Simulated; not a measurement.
## Electronic structure of CH9PSi2 (SMILES [SiH3]C[SiH2]P) in real space

```tsv
atom	x (Å)	y (Å)	z (Å)
Si	-1.4630	1.4027	-0.7520
C	-0.4017	0.3985	0.4215
Si	0.7833	-0.7733	-0.4321
P	2.0839	-2.0021	0.9419
H	-0.6030	2.2294	-1.6402
H	-2.3764	2.3083	-0.0037
H	-2.2855	0.4990	-1.5996
H	-1.0536	-0.1803	1.0842
H	0.1737	1.0822	1.0545
H	1.6988	-0.0043	-1.3189
H	0.0202	-1.7331	-1.2762
H	1.0015	-2.3735	1.7855
H	2.4421	-0.8885	1.7498
```

Geometry: PBE0-D4/def2-TZVP.

The calculation used RKS PBE0-D4/def2-TZVPP.

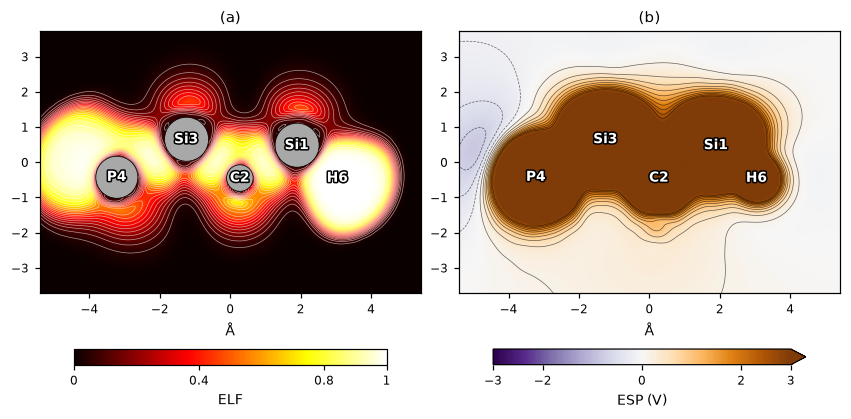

Figure 1. (a) electron localisation function; (b) electrostatic potential on the plane of atoms C2, Si1 and H6. Grey discs cover the atomic cores in the ELF map.

Interpret the plot.

The plane passes through Si, C, P and H nuclei.
C–Si (1.87 Å): the ELF peaks at about 0.95 between the atoms, as expected for a shared electron pair.
Si–P (2.26 Å): the ELF peaks at about 0.95 between the atoms; a covalent bond.
Si–H (1.49 Å): the ELF climbs to about 1 towards the hydrogen, as it does in any bond to H.
The ELF also peaks beside P4, away from the bonds: lone-pair regions.
In this plane, outside the dense part of the molecule, the potential is most negative (−0.8 V) near P4.

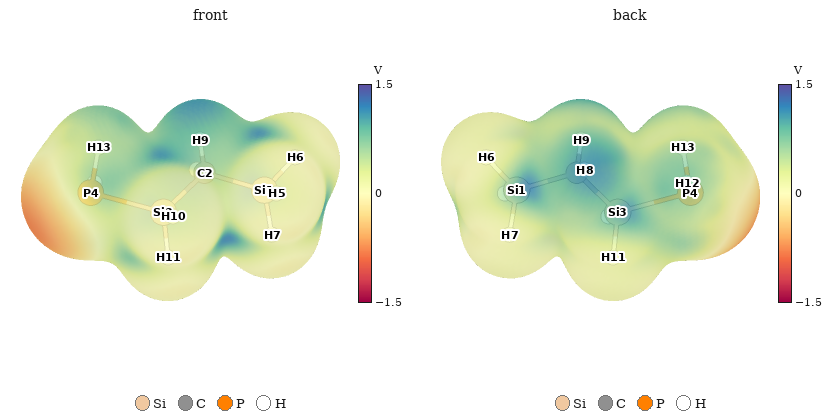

Figure 2. The molecular electrostatic potential painted on the density surface at 0.002 e/bohr³, seen from the front and from behind; red is negative and blue positive.

Where is the surface potential most negative and most positive?

The most negative region (about −0.8 V) lies over P4, the most positive (about +1.1 V) over Si1, Si3, H8 and H9.

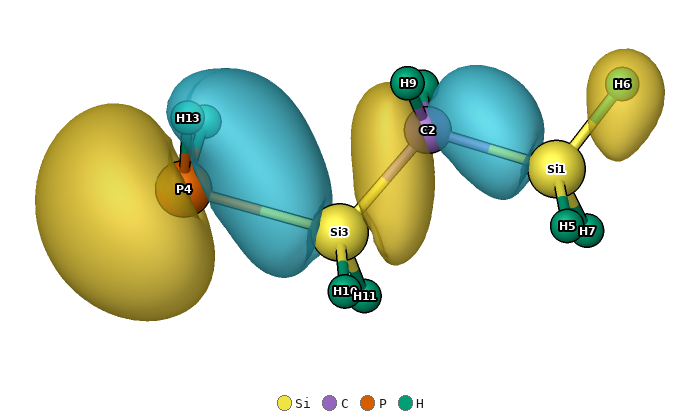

Figure 3. The HOMO at ±0.08 Å⁻³ᐟ² (yellow and cyan are the two phases), seen across its widest extent.

Describe this orbital and give its energy.

It lies mainly on P4 (about 65 %), Si3 (about 10 %) and C2 (about 10 %). Its energy is −7.41 eV.

Time and hardware: the PBE0-D4/def2-TZVPP single point behind this (13 atoms in its input) took 4.7 s on 4 threads of Arm Neoverse V2. Command: `dft run in.yaml --threads 4 --pin off --events-out ev --progress --plain --max-ram 10444MiB`. The host was shared with other jobs. The program was a development build.
